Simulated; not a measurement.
# GaAsH: geometry relaxation (part 1 of 2)

GaAsH (slab, 3 atoms in the cell), computed with DFT PBE+D3(BJ), scalar-relativistic, plane waves, PAW, PAW set soft_1, spin-polarised.

The input holds or restrains some coordinates. Forces given for the steps count only the free coordinates. Figures and captions count atoms from 1; the log counts them from 0 in places.

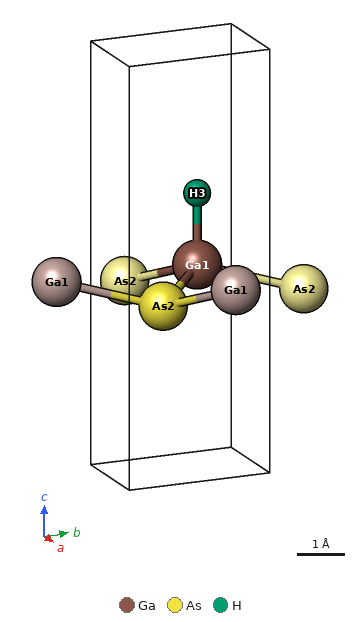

The input geometry (ball-and-stick view of the cell of the calculation, with the vacuum cut short, seen slightly off an axis; neighbours outside the cell are drawn fainter; atoms are numbered from 1 in the order of the input). An atom can appear more than once, as a periodic image. Near neighbours in the periodic cell (some may lie outside the picture): Ga has 3 As at 2.40 Å and 1 H at 1.54 Å; As has 3 Ga at 2.40 Å; H has 1 Ga at 1.54 Å.

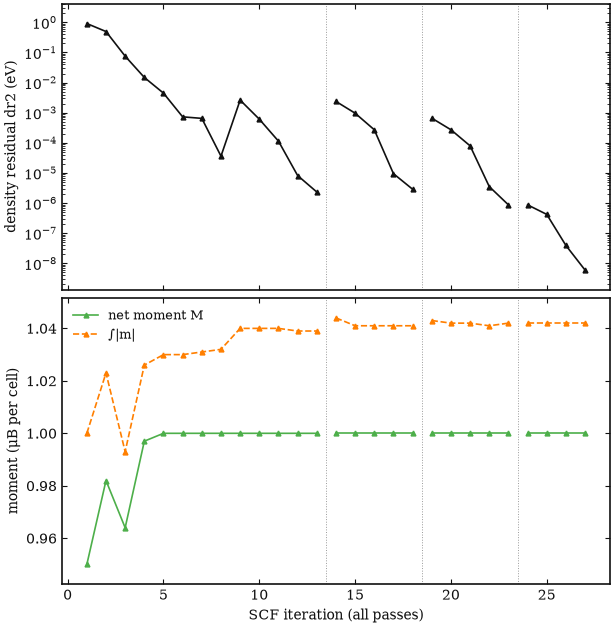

Convergence of the self-consistent field: density residual dr2 and magnetic moment against the SCF iteration. The dotted lines part the SCF passes of the relaxation: geometry steps, rejected trials and re-solves on a re-selected basis. The passes take 13, 5, 5 and 4 iterations. The net moment stays at 1.0 μB per cell.

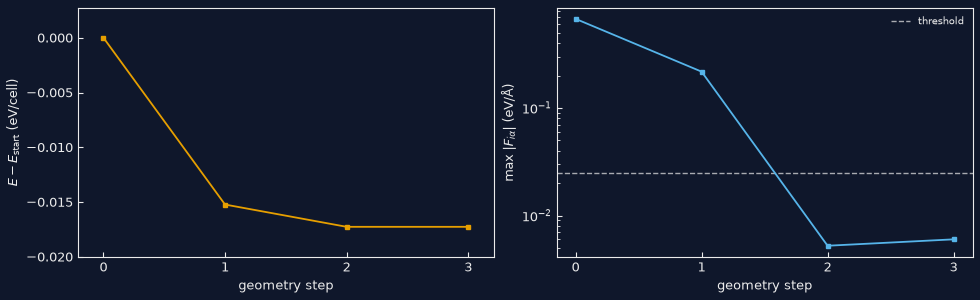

Progress of the restrained relaxation, step by step (the first geometry is step 0 here and step 1 in the log).

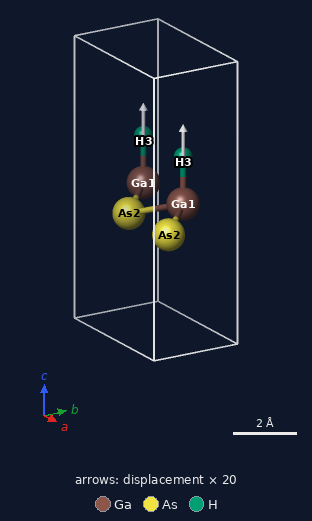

The starting structure with the displacements as white arrows, magnified 20 times (ball-and-stick view of the 2 × 1 repeat of the cell, with the vacuum cut short, seen slightly off an axis). Over 3 geometry steps the energy falls by 17.3 meV per cell of the calculation. Largest force component: 0.67 eV/Å at the start, 0.006 eV/Å at the end. H3 moves most: 0.053 Å. As and Ga stay in place. The cell stays as it was. Among the contacts that change: Ga1–H3 1.540 → 1.593 Å. (Atoms are counted from 1 in the order of the input.)

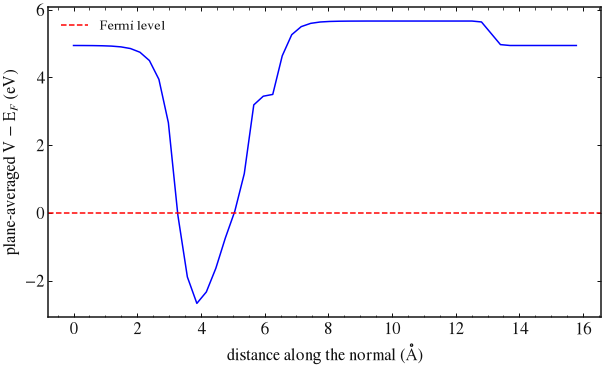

Plane average of the electrostatic potential energy of an electron across the cell, from the Fermi level. The vacuum level lies 5.66 eV above the Fermi level on the upper side and 4.94 eV on the lower.

These pictures come from the run below.

Input:
```yaml
crystal:
  lattice:
    - [4.0241507464, 0.0, 0.0]
    - [-2.0120753732, 3.4850167751, 0.0]
    - [0.0, 0.0, 16.0876032305]
  atoms:
    - { symbol: Ga, position: [0.3333333333, 0.6666666667, 0.2851638721] }
    - { symbol: As, position: [0.6666666667, 0.3333333333, 0.2486386532] }
    - { symbol: H, position: [0.3333333333, 0.6666666667, 0.3808897536], spin: 1.0 }
basis:
  ecutwfc: 420
kpoints:
  mp_grid: { grid: [9, 9, 1] }
hamiltonian:
  xc: pbe
  pseudopotentials: { kind: paw, paw: { folder: soft_1 } }
  dispersion: d3bj
scf:
  occupations: { method: gaussian, width: 0.05 }
output:
  forces: true
  eigenvalues: true
  populations: true
magnetization:
  spin_polarized: true
relax:
  adjacent_minimum: "off"
  f_tol: 0.025
  max_steps: 16
  constraints: [{ sites: [0, 1] }, { sites: [2], fix: xy }]
efield:
  axis: 3
  dipole_correction: true
  ramp_width: 0.04
```

Launched with:
```bash
dft run input.yaml --threads 1 --pin off --max-ram 3072MiB --backend cpu --events-out ev --progress --plain --runs-dir out
```

The program's output:
```
Engine: dft, aarch64-unknown-linux-gnu
Pseudopotentials: kind: paw
Pseudopotential: Ga, paw, valence charge 13, recommended cutoff 420 eV (normal), [file]
Pseudopotential: As, paw, valence charge 15, recommended cutoff 420 eV (normal), [file]
Pseudopotential: H, paw, valence charge 1, recommended cutoff 420 eV (normal), [file]
Functional definition: PBE
  parameter kappa = 0.804
  parameter beta = 0.06672455060314922
  exchange = pbe_x(kappa = kappa, mu = beta*pi^2/3)
  correlation = pbe_c(beta = beta)
Crystal: 3 atoms, lattice volume = 225.616 Å³
Basis set: ecut = 420 eV, 4421 PW (Γ), exchange–correlation on 54×54×216 points (8 copies of the dense FFT grid, shifted against one another)
Bands: 19, of which v1, the nominal top of the filled ones, is band 15 counted from 1 (14 counted from 0)
Symmetry: 6 space group operations
k-points: 12 of 81 (time reversal used)
Non-local potential: Ga, projectors of the file, l = 0: 2, l = 1: 2, l = 2: 3, l = 3: 1
Non-local potential: As, projectors of the file, l = 0: 2, l = 1: 2, l = 2: 3, l = 3: 1
Non-local potential: H, projectors of the file, l = 0: 2, l = 1: 1
PAW form: soft (Blöchl's): semilocal exchange-correlation on the pseudo side does not see the compensation charge
PAW one-centre angular grid: Ga, 590 points (default); XC on 64 Gauss nodes
PAW one-centre angular grid: As, 590 points (default); XC on 64 Gauss nodes
PAW one-centre angular grid: H, 110 points (default); XC on 64 Gauss nodes
Initial density: superposition of atomic densities (neutral atoms: chi_scale 0, normalization atom)
Starting moments: Σ|m| = 1 μB on 1 of 3 sites
Initial wavefunctions: pseudopotential atomic-orbital guess
Functional: x = pbe(κ = 0.804, μ = 0.2195149727645171), c = pbe(β = 0.06672455060314922)
SCF iter   1: F=—  HF=-8653.800713 eV  |F-HF|=—  |Δ(HF+E_count)|=         —  Δρ=1.56e-2 (↑1.14e-2 ↓1.56e-2)  dr2=9.10e-1  dr2_m=1.63e-1  M=0.950 μB ∫|m|=1.000 μB  β_m=0.30  ethr=3.10e-3  p=0.000 e·Å  D=3.86e-7 V/Å  ΔV_dip=-0.00 eV  dr2_dipole=3.11e-3  V_vac-E_F(+/−)=6.58/6.58 eV  ⟨swp⟩=6.5  Hψ=2581  notcnv=0
efield: sawtooth ramp at fractional position 0.7948 (placed from the atoms, in the widest stretch of the axis that holds none; the zero of the levels goes with the place), width 0.0400; the density the first Hamiltonian is built on has a dipole p = 0.000 e·Å; the dipole correction subtracts the counter field D = 3.86e-7 V/Å, which shifts the + side's vacuum level by -0.00 eV against the − side's; the planar-averaged density in the ramp window peaks in size at 6.0e-6 e/Å³
preconditioner: auto → Resta (q_TF=auto, 1.938 Å⁻¹)  ε∞=1.6  [insulator: Δε(μ)=0.138 eV  Ē_g=14.377 eV  σ=0.050 eV  W_gap=0.86  n_scr=26 (ndim 8)  ℏωp=10.8 eV  f_vac=0.677  D(μ)=1.36/eV (n_scr^D=4)  ε∞_Penn≈1.6  vacuum switching on, ρ_ref=1.5e-2 e/Å³]
spin=Collinear: Resta preconditioning applied to the charge; magnetization (m = ρ↑ − ρ↓) channel mixes plain (no charge-response kernel on spin).
SCF iter   2: F=—  HF=-8654.002242 eV  |F-HF|=—  |Δ(HF+E_count)|=   2.02e-1  Δρ=1.35e-2 (↑8.39e-3 ↓1.35e-2)  dr2=4.94e-1  dr2_m=1.30e-1  M=0.982 μB ∫|m|=1.023 μB  β_m=0.30  ethr=3.10e-3  p=-0.016 e·Å  D=-1.30e-2 V/Å  ΔV_dip=0.21 eV  dr2_dipole=4.00e-3  V_vac-E_F(+/−)=6.30/6.09 eV  ⟨swp⟩=2.0  Hψ=771  notcnv=0  defer=9  κ⁻¹=1.0e0(r=1)
SCF iter   3: F=—  HF=-8654.091138 eV  |F-HF|=—  |Δ(HF+E_count)|=   8.89e-2  Δρ=6.66e-3 (↑6.66e-3 ↓6.07e-3)  dr2=7.52e-2  dr2_m=7.42e-2  M=0.964 μB ∫|m|=0.993 μB  β_m=0.30  ethr=1.70e-3  p=-0.064 e·Å  D=-5.12e-2 V/Å  ΔV_dip=0.82 eV  dr2_dipole=1.55e-2  V_vac-E_F(+/−)=6.00/5.18 eV  ⟨swp⟩=3.2  Hψ=813  notcnv=0  defer=9  κ⁻¹=1.3e-1(r=2)
SCF iter   4: F=—  HF=-8654.155920 eV  |F-HF|=—  |Δ(HF+E_count)|=   6.48e-2  Δρ=5.66e-3 (↑5.01e-3 ↓5.66e-3)  dr2=1.48e-2  dr2_m=5.44e-2  M=0.997 μB ∫|m|=1.026 μB  β_m=0.30  ethr=2.59e-4  p=-0.036 e·Å  D=-2.87e-2 V/Å  ΔV_dip=0.46 eV  dr2_dipole=4.18e-4  V_vac-E_F(+/−)=5.68/5.22 eV  ⟨swp⟩=2.7  Hψ=711  notcnv=0  defer=9  κ⁻¹=2.7e-2(r=3)
SCF iter   5: F=—  HF=-8654.209005 eV  |F-HF|=—  |Δ(HF+E_count)|=   5.31e-2  Δρ=4.45e-3 (↑3.95e-3 ↓4.45e-3)  dr2=4.46e-3  dr2_m=3.60e-2  M=1.000 μB ∫|m|=1.030 μB  β_m=0.30  ethr=5.09e-5  p=-0.023 e·Å  D=-1.82e-2 V/Å  ΔV_dip=0.29 eV  dr2_dipole=6.34e-4  V_vac-E_F(+/−)=5.50/5.21 eV  ⟨swp⟩=3.0  Hψ=908  notcnv=0  defer=9  κ⁻¹=6.2e-4(r=4)
SCF iter   6: F=—  HF=-8654.241729 eV  |F-HF|=—  |Δ(HF+E_count)|=   3.27e-2  Δρ=3.34e-3 (↑3.23e-3 ↓3.34e-3)  dr2=7.29e-4  dr2_m=2.22e-2  M=1.000 μB ∫|m|=1.030 μB  β_m=0.30  ethr=1.54e-5  p=-0.032 e·Å  D=-2.55e-2 V/Å  ΔV_dip=0.41 eV  dr2_dipole=6.42e-5  V_vac-E_F(+/−)=5.53/5.12 eV  ⟨swp⟩=2.2  Hψ=694  notcnv=0  defer=9  κ⁻¹=7.9e-5(r=5)
SCF iter   7: F=—  HF=-8654.261686 eV  |F-HF|=—  |Δ(HF+E_count)|=   2.00e-2  Δρ=2.71e-3 (↑2.49e-3 ↓2.71e-3)  dr2=6.49e-4  dr2_m=1.40e-2  M=1.000 μB ∫|m|=1.031 μB  β_m=0.30  ethr=2.51e-6  p=-0.035 e·Å  D=-2.79e-2 V/Å  ΔV_dip=0.45 eV  dr2_dipole=1.14e-4  V_vac-E_F(+/−)=5.55/5.10 eV  ⟨swp⟩=3.2  Hψ=870  notcnv=0  defer=9  κ⁻¹=2.1e-5(r=6)
SCF iter   8: F=—  HF=-8654.273872 eV  |F-HF|=—  |Δ(HF+E_count)|=   1.22e-2  Δρ=2.06e-3 (↑2.06e-3 ↓2.00e-3)  dr2=3.62e-5  dr2_m=8.56e-3  M=1.000 μB ∫|m|=1.032 μB  β_m=1.20  ethr=2.24e-6  p=-0.042 e·Å  D=-3.39e-2 V/Å  ΔV_dip=0.54 eV  dr2_dipole=3.75e-6  V_vac-E_F(+/−)=5.59/5.04 eV  ⟨swp⟩=2.6  Hψ=812  notcnv=0  defer=9
Mixer restart at iter 8: flushing history
spin-set hold released at iteration 8 (site moments contracting): the magnetisation degrees of freedom join the quasi-Newton model from the next iteration; the mixer history was flushed
SCF iter   9: F=—  HF=-8654.293069 eV  |F-HF|=—  |Δ(HF+E_count)|=   1.92e-2  Δρ=7.04e-4 (↑2.09e-4 ↓7.04e-4)  dr2=2.62e-3  dr2_m=3.43e-4  M=1.000 μB ∫|m|=1.040 μB  β_m=1.20  ethr=5.39e-8  p=-0.042 e·Å  D=-3.34e-2 V/Å  ΔV_dip=0.54 eV  dr2_dipole=4.87e-4  V_vac-E_F(+/−)=5.52/4.98 eV  ⟨swp⟩=12.9  Hψ=3088  notcnv=0  κ⁻¹=1.0e0(r=1)
density mixer auto → broyden: gapped, with many states about μ (density of states about μ 0.52 of a free-electron gas's, 26 screened modes)
SCF iter  10: F=—  HF=-8654.293135 eV  |F-HF|=—  |Δ(HF+E_count)|=   6.59e-5  Δρ=2.89e-4 (↑1.63e-4 ↓2.89e-4)  dr2=6.11e-4  dr2_m=3.54e-5  M=1.000 μB ∫|m|=1.040 μB  β_m=1.20  ethr=1.25e-7  p=-0.047 e·Å  D=-3.79e-2 V/Å  ΔV_dip=0.61 eV  dr2_dipole=5.73e-5  V_vac-E_F(+/−)=5.56/4.95 eV  ⟨swp⟩=3.0  Hψ=935  notcnv=0  κ⁻¹=1.2e-1(r=2)
SCF iter  11: F=—  HF=-8654.293293 eV  |F-HF|=—  |Δ(HF+E_count)|=   1.57e-4  Δρ=1.05e-4 (↑9.72e-5 ↓1.05e-4)  dr2=1.14e-4  dr2_m=5.90e-7  M=1.000 μB ∫|m|=1.040 μB  β_m=1.20  ethr=1.25e-7  p=-0.050 e·Å  D=-4.01e-2 V/Å  ΔV_dip=0.64 eV  dr2_dipole=1.20e-7  V_vac-E_F(+/−)=5.58/4.93 eV  ⟨swp⟩=2.5  Hψ=780  notcnv=0  κ⁻¹=4.1e-3(r=3)
SCF iter  12: F=—  HF=-8654.293461 eV  |F-HF|=—  |Δ(HF+E_count)|=   1.69e-4  Δρ=3.74e-5 (↑3.64e-5 ↓3.74e-5)  dr2=8.22e-6  dr2_m=2.47e-7  M=1.000 μB ∫|m|=1.039 μB  β_m=1.20  ethr=1.25e-7  p=-0.050 e·Å  D=-4.02e-2 V/Å  ΔV_dip=0.65 eV  dr2_dipole=1.97e-7  V_vac-E_F(+/−)=5.58/4.93 eV  ⟨swp⟩=2.0  Hψ=678  notcnv=0  defer=1  κ⁻¹=4.6e-4(r=4)
SCF iter  13: F=-8654.293489 eV  HF=-8654.293482 eV  |F-HF|=6.70e-6  |Δ(HF+E_count)|=   2.08e-5  Δρ=2.15e-5 (↑2.12e-5 ↓2.15e-5)  dr2=2.34e-6  dr2_m=3.40e-8  M=1.000 μB ∫|m|=1.039 μB  ethr=2.83e-8  p=-0.050 e·Å  D=-4.03e-2 V/Å  ΔV_dip=0.65 eV  dr2_dipole=7.60e-10  V_vac-E_F(+/−)=5.58/4.93 eV  ⟨swp⟩=7.8  Hψ=1877  notcnv=0
SCF 1 converged in 13 iterations: F = -8654.293489 eV  dr2 = 2.34e-6
  greatest PAW one-centre occupation: 0.999 electrons in one spin orbital (limit 2), on the As atom at site 1 (counted from 0), in its partial waves of l = 2
relax step   1: F+E_penalty+E_count = -8654.29348879 eV  Δ(F+E_penalty+E_count) = +0.000e0 eV  max|allowed force component| = 6.725e-1 eV/Å  Δτ_max = 0.0000 Å  (13 SCF iters, dr2 threshold 1.56e-5 eV, accepted)
Initial density: handed on by an earlier stage of this run
Starting moments: Σ|m| = 1 μB on 1 of 3 sites; this step starts from the density that it was given
Initial wavefunctions: those handed on with the density
iter 1 solved again at ethr=7.74e-6 eV; its pass at ethr=3.10e-3 eV (dr2=2.24e-3 eV) is discarded
```

Timing: the PBE+D3(BJ) relaxation behind this (3 atoms in its input) took 81 s of wall time on one thread of Arm Neoverse N1, with a peak memory of 0.43 GiB. The host was shared, so the time is rough. The program was a development build.
